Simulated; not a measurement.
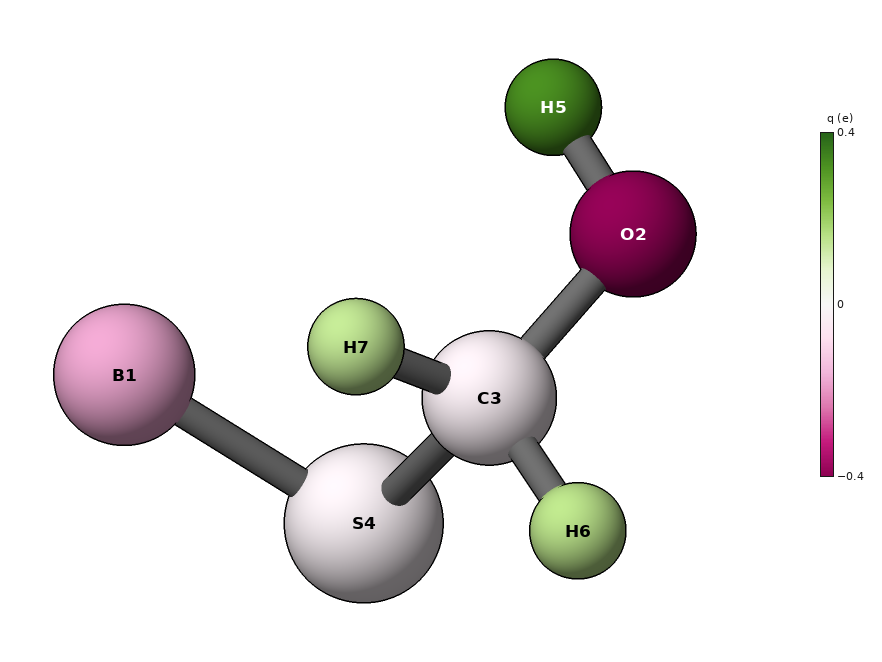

Atoms are coloured by their Mulliken charges. Computed geometry: PBE0-D4/def2-TZVP optimisation. No frequency run is at hand to confirm it as a minimum. Method: RKS PBE0-D4/def2-TZVP.

List the Mulliken charges.

```tsv
atom	value (e)
B1	−0.18
O2	−0.39
C3	−0.03
S4	−0.02
H5	0.33
H6	0.15
H7	0.15
```

Mulliken values depend strongly on the basis set and can even reverse the polarity of a bond.

Cost: the PBE0-D4/def2-TZVP run behind this (7 atoms in its input) took 22 s (wall time) on 2 threads of Arm Neoverse V2. The host was shared, so the time is rough. The program was a development build.
